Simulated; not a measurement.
**C2H3S (charge +1): molecular dynamics (part 2 of 3)**

The same run, continued: C2H3S, charge +1; UKS BLYP-D4/STO-3G. It belongs to a series of runs on one base structure; here: dynamics from the start.

Geometry of the input (Å):
```
C  -0.6692  0.0173  -0.8469
C  0.1555  -0.2059  0.1593
S  1.1799  -0.6779  1.3711
H  -1.7822  0.0170  -0.7030
H  -0.2867  0.2400  -1.8782
H  1.4026  0.6094  1.8977
```

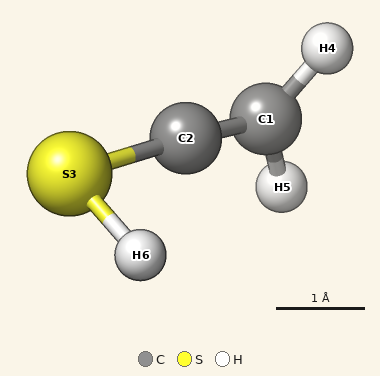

**Figure 1.** The geometry at step 182 of the log (ball-and-stick view, seen at a tilt; atoms are numbered from 1 in the order of the input).

What the program printed, continued
```
md step   114: t =    57.00 fs  T =   270.2 K  F+E_penalty+E_count = -12802.04083452 eV  E_kin = 0.209587 eV  (28 SCF iters, 3 dispersion substeps)
md step   115: t =    57.50 fs  T =   277.0 K  F+E_penalty+E_count = -12802.05022664 eV  E_kin = 0.214804 eV  (28 SCF iters, 3 dispersion substeps)
md step   116: t =    58.00 fs  T =   302.2 K  F+E_penalty+E_count = -12802.05841579 eV  E_kin = 0.234354 eV  (28 SCF iters, 3 dispersion substeps)
md step   117: t =    58.50 fs  T =   306.0 K  F+E_penalty+E_count = -12802.06039921 eV  E_kin = 0.237360 eV  (28 SCF iters, 3 dispersion substeps)
md step   118: t =    59.00 fs  T =   295.8 K  F+E_penalty+E_count = -12802.05451500 eV  E_kin = 0.229436 eV  (29 SCF iters, 3 dispersion substeps)
md step   119: t =    59.50 fs  T =   286.8 K  F+E_penalty+E_count = -12802.04182653 eV  E_kin = 0.222403 eV  (27 SCF iters, 3 dispersion substeps)
md step   120: t =    60.00 fs  T =   267.3 K  F+E_penalty+E_count = -12802.02554216 eV  E_kin = 0.207312 eV  (29 SCF iters, 3 dispersion substeps)
md step   121: t =    60.50 fs  T =   278.2 K  F+E_penalty+E_count = -12802.00965667 eV  E_kin = 0.215759 eV  (30 SCF iters, 3 dispersion substeps)
md step   122: t =    61.00 fs  T =   251.0 K  F+E_penalty+E_count = -12801.99639207 eV  E_kin = 0.194663 eV  (29 SCF iters, 3 dispersion substeps)
md step   123: t =    61.50 fs  T =   267.8 K  F+E_penalty+E_count = -12801.99106502 eV  E_kin = 0.207718 eV  (23 SCF iters, 3 dispersion substeps)
md step   124: t =    62.00 fs  T =   268.3 K  F+E_penalty+E_count = -12801.99330291 eV  E_kin = 0.208075 eV  (23 SCF iters, 3 dispersion substeps)
md step   125: t =    62.50 fs  T =   289.1 K  F+E_penalty+E_count = -12802.00077261 eV  E_kin = 0.224221 eV  (23 SCF iters, 3 dispersion substeps)
md step   126: t =    63.00 fs  T =   295.8 K  F+E_penalty+E_count = -12802.01063245 eV  E_kin = 0.229375 eV  (23 SCF iters, 3 dispersion substeps)
md step   127: t =    63.50 fs  T =   284.4 K  F+E_penalty+E_count = -12802.01985058 eV  E_kin = 0.220554 eV  (29 SCF iters, 3 dispersion substeps)
md step   128: t =    64.00 fs  T =   289.7 K  F+E_penalty+E_count = -12802.02525655 eV  E_kin = 0.224678 eV  (29 SCF iters, 3 dispersion substeps)
md step   129: t =    64.50 fs  T =   285.8 K  F+E_penalty+E_count = -12802.02382411 eV  E_kin = 0.221674 eV  (29 SCF iters, 3 dispersion substeps)
md step   130: t =    65.00 fs  T =   268.3 K  F+E_penalty+E_count = -12802.01523265 eV  E_kin = 0.208052 eV  (28 SCF iters, 3 dispersion substeps)
md step   131: t =    65.50 fs  T =   265.9 K  F+E_penalty+E_count = -12802.00184952 eV  E_kin = 0.206207 eV  (29 SCF iters, 3 dispersion substeps)
md step   132: t =    66.00 fs  T =   232.9 K  F+E_penalty+E_count = -12801.98681930 eV  E_kin = 0.180616 eV  (29 SCF iters, 3 dispersion substeps)
md step   133: t =    66.50 fs  T =   212.0 K  F+E_penalty+E_count = -12801.97561600 eV  E_kin = 0.164419 eV  (23 SCF iters, 3 dispersion substeps)
md step   134: t =    67.00 fs  T =   193.7 K  F+E_penalty+E_count = -12801.97011421 eV  E_kin = 0.150262 eV  (23 SCF iters, 3 dispersion substeps)
md step   135: t =    67.50 fs  T =   190.0 K  F+E_penalty+E_count = -12801.97084542 eV  E_kin = 0.147334 eV  (23 SCF iters, 3 dispersion substeps)
md step   136: t =    68.00 fs  T =   193.3 K  F+E_penalty+E_count = -12801.97830185 eV  E_kin = 0.149922 eV  (23 SCF iters, 3 dispersion substeps)
md step   137: t =    68.50 fs  T =   226.3 K  F+E_penalty+E_count = -12801.98912640 eV  E_kin = 0.175500 eV  (23 SCF iters, 3 dispersion substeps)
md step   138: t =    69.00 fs  T =   252.2 K  F+E_penalty+E_count = -12801.99817565 eV  E_kin = 0.195598 eV  (29 SCF iters, 3 dispersion substeps)
md step   139: t =    69.50 fs  T =   264.1 K  F+E_penalty+E_count = -12802.00170059 eV  E_kin = 0.204816 eV  (29 SCF iters, 3 dispersion substeps)
md step   140: t =    70.00 fs  T =   260.6 K  F+E_penalty+E_count = -12801.99907782 eV  E_kin = 0.202144 eV  (26 SCF iters, 3 dispersion substeps)
md step   141: t =    70.50 fs  T =   248.1 K  F+E_penalty+E_count = -12801.99239179 eV  E_kin = 0.192403 eV  (29 SCF iters, 3 dispersion substeps)
md step   142: t =    71.00 fs  T =   229.2 K  F+E_penalty+E_count = -12801.98603059 eV  E_kin = 0.177729 eV  (23 SCF iters, 3 dispersion substeps)
md step   143: t =    71.50 fs  T =   238.6 K  F+E_penalty+E_count = -12801.98416833 eV  E_kin = 0.185023 eV  (23 SCF iters, 3 dispersion substeps)
md step   144: t =    72.00 fs  T =   240.3 K  F+E_penalty+E_count = -12801.98789488 eV  E_kin = 0.186334 eV  (24 SCF iters, 3 dispersion substeps)
md step   145: t =    72.50 fs  T =   260.8 K  F+E_penalty+E_count = -12801.99912559 eV  E_kin = 0.202260 eV  (23 SCF iters, 3 dispersion substeps)
md step   146: t =    73.00 fs  T =   272.3 K  F+E_penalty+E_count = -12802.01795072 eV  E_kin = 0.211203 eV  (28 SCF iters, 3 dispersion substeps)
md step   147: t =    73.50 fs  T =   335.4 K  F+E_penalty+E_count = -12802.04052175 eV  E_kin = 0.260101 eV  (28 SCF iters, 3 dispersion substeps)
md step   148: t =    74.00 fs  T =   360.9 K  F+E_penalty+E_count = -12802.06030185 eV  E_kin = 0.279913 eV  (27 SCF iters, 3 dispersion substeps)
md step   149: t =    74.50 fs  T =   359.4 K  F+E_penalty+E_count = -12802.07106378 eV  E_kin = 0.278753 eV  (28 SCF iters, 3 dispersion substeps)
md step   150: t =    75.00 fs  T =   369.8 K  F+E_penalty+E_count = -12802.06978116 eV  E_kin = 0.286786 eV  (28 SCF iters, 3 dispersion substeps)
md step   151: t =    75.50 fs  T =   351.6 K  F+E_penalty+E_count = -12802.05829356 eV  E_kin = 0.272710 eV  (28 SCF iters, 3 dispersion substeps)
md step   152: t =    76.00 fs  T =   341.2 K  F+E_penalty+E_count = -12802.04001750 eV  E_kin = 0.264648 eV  (28 SCF iters, 3 dispersion substeps)
md step   153: t =    76.50 fs  T =   300.0 K  F+E_penalty+E_count = -12802.02154443 eV  E_kin = 0.232637 eV  (28 SCF iters, 3 dispersion substeps)
md step   154: t =    77.00 fs  T =   276.1 K  F+E_penalty+E_count = -12802.00766994 eV  E_kin = 0.214095 eV  (28 SCF iters, 3 dispersion substeps)
md step   155: t =    77.50 fs  T =   258.4 K  F+E_penalty+E_count = -12801.99907433 eV  E_kin = 0.200417 eV  (28 SCF iters, 3 dispersion substeps)
md step   156: t =    78.00 fs  T =   256.5 K  F+E_penalty+E_count = -12801.99783328 eV  E_kin = 0.198948 eV  (28 SCF iters, 3 dispersion substeps)
md step   157: t =    78.50 fs  T =   274.2 K  F+E_penalty+E_count = -12802.00190504 eV  E_kin = 0.212690 eV  (28 SCF iters, 3 dispersion substeps)
md step   158: t =    79.00 fs  T =   274.5 K  F+E_penalty+E_count = -12802.00407322 eV  E_kin = 0.212902 eV  (28 SCF iters, 3 dispersion substeps)
md step   159: t =    79.50 fs  T =   271.8 K  F+E_penalty+E_count = -12801.99881851 eV  E_kin = 0.210790 eV  (28 SCF iters, 3 dispersion substeps)
md step   160: t =    80.00 fs  T =   250.1 K  F+E_penalty+E_count = -12801.98538884 eV  E_kin = 0.193941 eV  (27 SCF iters, 3 dispersion substeps)
md step   161: t =    80.50 fs  T =   234.1 K  F+E_penalty+E_count = -12801.96527278 eV  E_kin = 0.181553 eV  (28 SCF iters, 3 dispersion substeps)
md step   162: t =    81.00 fs  T =   211.1 K  F+E_penalty+E_count = -12801.94381859 eV  E_kin = 0.163709 eV  (28 SCF iters, 3 dispersion substeps)
md step   163: t =    81.50 fs  T =   202.4 K  F+E_penalty+E_count = -12801.92706957 eV  E_kin = 0.156970 eV  (28 SCF iters, 3 dispersion substeps)
md step   164: t =    82.00 fs  T =   231.5 K  F+E_penalty+E_count = -12801.91820420 eV  E_kin = 0.179573 eV  (24 SCF iters, 3 dispersion substeps)
md step   165: t =    82.50 fs  T =   235.2 K  F+E_penalty+E_count = -12801.91986899 eV  E_kin = 0.182374 eV  (24 SCF iters, 3 dispersion substeps)
md step   166: t =    83.00 fs  T =   248.9 K  F+E_penalty+E_count = -12801.93419449 eV  E_kin = 0.193035 eV  (28 SCF iters, 3 dispersion substeps)
md step   167: t =    83.50 fs  T =   264.2 K  F+E_penalty+E_count = -12801.95718496 eV  E_kin = 0.204908 eV  (28 SCF iters, 3 dispersion substeps)
md step   168: t =    84.00 fs  T =   286.7 K  F+E_penalty+E_count = -12801.98401272 eV  E_kin = 0.222336 eV  (29 SCF iters, 3 dispersion substeps)
md step   169: t =    84.50 fs  T =   319.5 K  F+E_penalty+E_count = -12802.01001260 eV  E_kin = 0.247810 eV  (28 SCF iters, 3 dispersion substeps)
md step   170: t =    85.00 fs  T =   314.8 K  F+E_penalty+E_count = -12802.02831720 eV  E_kin = 0.244128 eV  (28 SCF iters, 3 dispersion substeps)
md step   171: t =    85.50 fs  T =   296.2 K  F+E_penalty+E_count = -12802.03434064 eV  E_kin = 0.229750 eV  (29 SCF iters, 3 dispersion substeps)
md step   172: t =    86.00 fs  T =   307.5 K  F+E_penalty+E_count = -12802.02925638 eV  E_kin = 0.238480 eV  (28 SCF iters, 3 dispersion substeps)
md step   173: t =    86.50 fs  T =   292.1 K  F+E_penalty+E_count = -12802.01390168 eV  E_kin = 0.226578 eV  (28 SCF iters, 3 dispersion substeps)
md step   174: t =    87.00 fs  T =   256.4 K  F+E_penalty+E_count = -12801.99068826 eV  E_kin = 0.198855 eV  (28 SCF iters, 3 dispersion substeps)
md step   175: t =    87.50 fs  T =   207.1 K  F+E_penalty+E_count = -12801.96777169 eV  E_kin = 0.160611 eV  (28 SCF iters, 3 dispersion substeps)
md step   176: t =    88.00 fs  T =   192.6 K  F+E_penalty+E_count = -12801.95446624 eV  E_kin = 0.149352 eV  (24 SCF iters, 3 dispersion substeps)
md step   177: t =    88.50 fs  T =   198.1 K  F+E_penalty+E_count = -12801.95257148 eV  E_kin = 0.153633 eV  (24 SCF iters, 3 dispersion substeps)
md step   178: t =    89.00 fs  T =   204.9 K  F+E_penalty+E_count = -12801.95927198 eV  E_kin = 0.158894 eV  (24 SCF iters, 3 dispersion substeps)
md step   179: t =    89.50 fs  T =   222.1 K  F+E_penalty+E_count = -12801.96638717 eV  E_kin = 0.172260 eV  (28 SCF iters, 3 dispersion substeps)
md step   180: t =    90.00 fs  T =   255.0 K  F+E_penalty+E_count = -12801.97039886 eV  E_kin = 0.197793 eV  (27 SCF iters, 3 dispersion substeps)
md step   181: t =    90.50 fs  T =   254.9 K  F+E_penalty+E_count = -12801.96916002 eV  E_kin = 0.197681 eV  (28 SCF iters, 3 dispersion substeps)
md step   182: t =    91.00 fs  T =   243.0 K  F+E_penalty+E_count = -12801.96376138 eV  E_kin = 0.188452 eV  (28 SCF iters, 3 dispersion substeps)
md step   183: t =    91.50 fs  T =   235.0 K  F+E_penalty+E_count = -12801.95923838 eV  E_kin = 0.182237 eV  (28 SCF iters, 3 dispersion substeps)
md step   184: t =    92.00 fs  T =   243.2 K  F+E_penalty+E_count = -12801.95838651 eV  E_kin = 0.188624 eV  (27 SCF iters, 3 dispersion substeps)
md step   185: t =    92.50 fs  T =   250.2 K  F+E_penalty+E_count = -12801.95891802 eV  E_kin = 0.194045 eV  (28 SCF iters, 3 dispersion substeps)
md step   186: t =    93.00 fs  T =   271.1 K  F+E_penalty+E_count = -12801.96029321 eV  E_kin = 0.210255 eV  (28 SCF iters, 3 dispersion substeps)
md step   187: t =    93.50 fs  T =   290.2 K  F+E_penalty+E_count = -12801.96367915 eV  E_kin = 0.225083 eV  (28 SCF iters, 3 dispersion substeps)
md step   188: t =    94.00 fs  T =   287.9 K  F+E_penalty+E_count = -12801.96970328 eV  E_kin = 0.223272 eV  (28 SCF iters, 3 dispersion substeps)
md step   189: t =    94.50 fs  T =   313.3 K  F+E_penalty+E_count = -12801.98024884 eV  E_kin = 0.242995 eV  (28 SCF iters, 3 dispersion substeps)
md step   190: t =    95.00 fs  T =   363.5 K  F+E_penalty+E_count = -12801.99756352 eV  E_kin = 0.281883 eV  (28 SCF iters, 3 dispersion substeps)
md step   191: t =    95.50 fs  T =   384.2 K  F+E_penalty+E_count = -12802.01839775 eV  E_kin = 0.297975 eV  (28 SCF iters, 3 dispersion substeps)
md step   192: t =    96.00 fs  T =   412.4 K  F+E_penalty+E_count = -12802.03585557 eV  E_kin = 0.319857 eV  (28 SCF iters, 3 dispersion substeps)
md step   193: t =    96.50 fs  T =   422.8 K  F+E_penalty+E_count = -12802.04639006 eV  E_kin = 0.327939 eV  (28 SCF iters, 3 dispersion substeps)
md step   194: t =    97.00 fs  T =   415.5 K  F+E_penalty+E_count = -12802.05041545 eV  E_kin = 0.322217 eV  (28 SCF iters, 3 dispersion substeps)
md step   195: t =    97.50 fs  T =   392.4 K  F+E_penalty+E_count = -12802.05157271 eV  E_kin = 0.304322 eV  (27 SCF iters, 3 dispersion substeps)
md step   196: t =    98.00 fs  T =   404.7 K  F+E_penalty+E_count = -12802.05354189 eV  E_kin = 0.313855 eV  (28 SCF iters, 3 dispersion substeps)
md step   197: t =    98.50 fs  T =   401.9 K  F+E_penalty+E_count = -12802.05854606 eV  E_kin = 0.311731 eV  (28 SCF iters, 3 dispersion substeps)
md step   198: t =    99.00 fs  T =   410.5 K  F+E_penalty+E_count = -12802.06663792 eV  E_kin = 0.318362 eV  (28 SCF iters, 3 dispersion substeps)
md step   199: t =    99.50 fs  T =   421.1 K  F+E_penalty+E_count = -12802.07616236 eV  E_kin = 0.326610 eV  (28 SCF iters, 3 dispersion substeps)
md step   200: t =   100.00 fs  T =   432.0 K  F+E_penalty+E_count = -12802.08210916 eV  E_kin = 0.335037 eV  (26 SCF iters, 3 dispersion substeps)
md step   201: t =   100.50 fs  T =   416.9 K  F+E_penalty+E_count = -12802.08152733 eV  E_kin = 0.323336 eV  (28 SCF iters, 3 dispersion substeps)
md step   202: t =   101.00 fs  T =   407.2 K  F+E_penalty+E_count = -12802.07593782 eV  E_kin = 0.315799 eV  (28 SCF iters, 3 dispersion substeps)
md step   203: t =   101.50 fs  T =   421.8 K  F+E_penalty+E_count = -12802.06783954 eV  E_kin = 0.327170 eV  (28 SCF iters, 3 dispersion substeps)
md step   204: t =   102.00 fs  T =   405.6 K  F+E_penalty+E_count = -12802.06035595 eV  E_kin = 0.314570 eV  (28 SCF iters, 3 dispersion substeps)
md step   205: t =   102.50 fs  T =   381.7 K  F+E_penalty+E_count = -12802.05546479 eV  E_kin = 0.295999 eV  (28 SCF iters, 3 dispersion substeps)
md step   206: t =   103.00 fs  T =   369.0 K  F+E_penalty+E_count = -12802.05209022 eV  E_kin = 0.286181 eV  (28 SCF iters, 3 dispersion substeps)
md step   207: t =   103.50 fs  T =   367.9 K  F+E_penalty+E_count = -12802.04824983 eV  E_kin = 0.285359 eV  (28 SCF iters, 3 dispersion substeps)
md step   208: t =   104.00 fs  T =   406.4 K  F+E_penalty+E_count = -12802.04469218 eV  E_kin = 0.315222 eV  (28 SCF iters, 3 dispersion substeps)
md step   209: t =   104.50 fs  T =   423.2 K  F+E_penalty+E_count = -12802.04257124 eV  E_kin = 0.328219 eV  (28 SCF iters, 3 dispersion substeps)
md step   210: t =   105.00 fs  T =   412.3 K  F+E_penalty+E_count = -12802.04064525 eV  E_kin = 0.319745 eV  (28 SCF iters, 3 dispersion substeps)
md step   211: t =   105.50 fs  T =   437.2 K  F+E_penalty+E_count = -12802.03845658 eV  E_kin = 0.339064 eV  (28 SCF iters, 3 dispersion substeps)
md step   212: t =   106.00 fs  T =   411.5 K  F+E_penalty+E_count = -12802.03590852 eV  E_kin = 0.319153 eV  (29 SCF iters, 3 dispersion substeps)
md step   213: t =   106.50 fs  T =   431.2 K  F+E_penalty+E_count = -12802.03081172 eV  E_kin = 0.334405 eV  (29 SCF iters, 3 dispersion substeps)
md step   214: t =   107.00 fs  T =   407.5 K  F+E_penalty+E_count = -12802.02224771 eV  E_kin = 0.316069 eV  (29 SCF iters, 3 dispersion substeps)
md step   215: t =   107.50 fs  T =   364.6 K  F+E_penalty+E_count = -12802.01377902 eV  E_kin = 0.282790 eV  (24 SCF iters, 3 dispersion substeps)
md step   216: t =   108.00 fs  T =   383.6 K  F+E_penalty+E_count = -12802.00995114 eV  E_kin = 0.297468 eV  (24 SCF iters, 3 dispersion substeps)
md step   217: t =   108.50 fs  T =   395.8 K  F+E_penalty+E_count = -12802.01483150 eV  E_kin = 0.306973 eV  (24 SCF iters, 3 dispersion substeps)
md step   218: t =   109.00 fs  T =   418.6 K  F+E_penalty+E_count = -12802.02917533 eV  E_kin = 0.324674 eV  (23 SCF iters, 3 dispersion substeps)
md step   219: t =   109.50 fs  T =   415.4 K  F+E_penalty+E_count = -12802.05043619 eV  E_kin = 0.322205 eV  (23 SCF iters, 3 dispersion substeps)
md step   220: t =   110.00 fs  T =   474.9 K  F+E_penalty+E_count = -12802.07462468 eV  E_kin = 0.368343 eV  (26 SCF iters, 3 dispersion substeps)
md step   221: t =   110.50 fs  T =   551.7 K  F+E_penalty+E_count = -12802.09760719 eV  E_kin = 0.427893 eV  (28 SCF iters, 3 dispersion substeps)
md step   222: t =   111.00 fs  T =   582.8 K  F+E_penalty+E_count = -12802.11531931 eV  E_kin = 0.451996 eV  (28 SCF iters, 3 dispersion substeps)
md step   223: t =   111.50 fs  T =   576.4 K  F+E_penalty+E_count = -12802.12335350 eV  E_kin = 0.447017 eV  (28 SCF iters, 3 dispersion substeps)
md step   224: t =   112.00 fs  T =   622.8 K  F+E_penalty+E_count = -12802.11907064 eV  E_kin = 0.483033 eV  (28 SCF iters, 3 dispersion substeps)
md step   225: t =   112.50 fs  T =   613.5 K  F+E_penalty+E_count = -12802.10417236 eV  E_kin = 0.475831 eV  (28 SCF iters, 3 dispersion substeps)
md step   226: t =   113.00 fs  T =   586.9 K  F+E_penalty+E_count = -12802.08261952 eV  E_kin = 0.455212 eV  (28 SCF iters, 3 dispersion substeps)
md step   227: t =   113.50 fs  T =   558.1 K  F+E_penalty+E_count = -12802.05979248 eV  E_kin = 0.432809 eV  (29 SCF iters, 3 dispersion substeps)
md step   228: t =   114.00 fs  T =   520.3 K  F+E_penalty+E_count = -12802.04108949 eV  E_kin = 0.403505 eV  (29 SCF iters, 3 dispersion substeps)
md step   229: t =   114.50 fs  T =   519.7 K  F+E_penalty+E_count = -12802.02774320 eV  E_kin = 0.403039 eV  (28 SCF iters, 3 dispersion substeps)
md step   230: t =   115.00 fs  T =   489.1 K  F+E_penalty+E_count = -12802.01827614 eV  E_kin = 0.379341 eV  (29 SCF iters, 3 dispersion substeps)
md step   231: t =   115.50 fs  T =   472.2 K  F+E_penalty+E_count = -12802.01146421 eV  E_kin = 0.366220 eV  (29 SCF iters, 3 dispersion substeps)
md step   232: t =   116.00 fs  T =   453.1 K  F+E_penalty+E_count = -12802.00629974 eV  E_kin = 0.351377 eV  (28 SCF iters, 3 dispersion substeps)
md step   233: t =   116.50 fs  T =   476.4 K  F+E_penalty+E_count = -12802.00296775 eV  E_kin = 0.369480 eV  (28 SCF iters, 3 dispersion substeps)
md step   234: t =   117.00 fs  T =   487.8 K  F+E_penalty+E_count = -12801.99975449 eV  E_kin = 0.378290 eV  (28 SCF iters, 3 dispersion substeps)
md step   235: t =   117.50 fs  T =   463.2 K  F+E_penalty+E_count = -12801.99926196 eV  E_kin = 0.359271 eV  (30 SCF iters, 3 dispersion substeps)
md step   236: t =   118.00 fs  T =   508.5 K  F+E_penalty+E_count = -12802.00639153 eV  E_kin = 0.394343 eV  (30 SCF iters, 3 dispersion substeps)
md step   237: t =   118.50 fs  T =   523.1 K  F+E_penalty+E_count = -12802.02095423 eV  E_kin = 0.405669 eV  (29 SCF iters, 3 dispersion substeps)
md step   238: t =   119.00 fs  T =   558.3 K  F+E_penalty+E_count = -12802.04035177 eV  E_kin = 0.432987 eV  (28 SCF iters, 3 dispersion substeps)
md step   239: t =   119.50 fs  T =   608.4 K  F+E_penalty+E_count = -12802.06081241 eV  E_kin = 0.471839 eV  (26 SCF iters, 3 dispersion substeps)
md step   240: t =   120.00 fs  T =   649.4 K  F+E_penalty+E_count = -12802.07941855 eV  E_kin = 0.503662 eV  (28 SCF iters, 3 dispersion substeps)
md step   241: t =   120.50 fs  T =   667.3 K  F+E_penalty+E_count = -12802.09188553 eV  E_kin = 0.517553 eV  (29 SCF iters, 3 dispersion substeps)
md step   242: t =   121.00 fs  T =   667.4 K  F+E_penalty+E_count = -12802.09541172 eV  E_kin = 0.517586 eV  (29 SCF iters, 3 dispersion substeps)
md step   243: t =   121.50 fs  T =   681.9 K  F+E_penalty+E_count = -12802.09087539 eV  E_kin = 0.528882 eV  (29 SCF iters, 3 dispersion substeps)
md step   244: t =   122.00 fs  T =   659.8 K  F+E_penalty+E_count = -12802.07851685 eV  E_kin = 0.511694 eV  (29 SCF iters, 3 dispersion substeps)
md step   245: t =   122.50 fs  T =   647.5 K  F+E_penalty+E_count = -12802.05889921 eV  E_kin = 0.502192 eV  (29 SCF iters, 3 dispersion substeps)
md step   246: t =   123.00 fs  T =   576.5 K  F+E_penalty+E_count = -12802.03359848 eV  E_kin = 0.447129 eV  (29 SCF iters, 3 dispersion substeps)
md step   247: t =   123.50 fs  T =   567.6 K  F+E_penalty+E_count = -12802.00654836 eV  E_kin = 0.440246 eV  (29 SCF iters, 3 dispersion substeps)
md step   248: t =   124.00 fs  T =   533.6 K  F+E_penalty+E_count = -12801.97980298 eV  E_kin = 0.413868 eV  (29 SCF iters, 3 dispersion substeps)
md step   249: t =   124.50 fs  T =   508.7 K  F+E_penalty+E_count = -12801.95541790 eV  E_kin = 0.394539 eV  (29 SCF iters, 3 dispersion substeps)
md step   250: t =   125.00 fs  T =   453.6 K  F+E_penalty+E_count = -12801.93663086 eV  E_kin = 0.351803 eV  (29 SCF iters, 3 dispersion substeps)
```

Cost: the BLYP-D4/STO-3G dynamics run behind this (6 atoms in its input) took 4.5 min of wall time on one thread of Arm Neoverse V1. Launch command: `dft run input.yaml --threads 1 --pin off --max-ram 2048MiB --backend cpu --events-out ev --progress --plain --runs-dir out`. The host was shared with other jobs. The program was a development build.
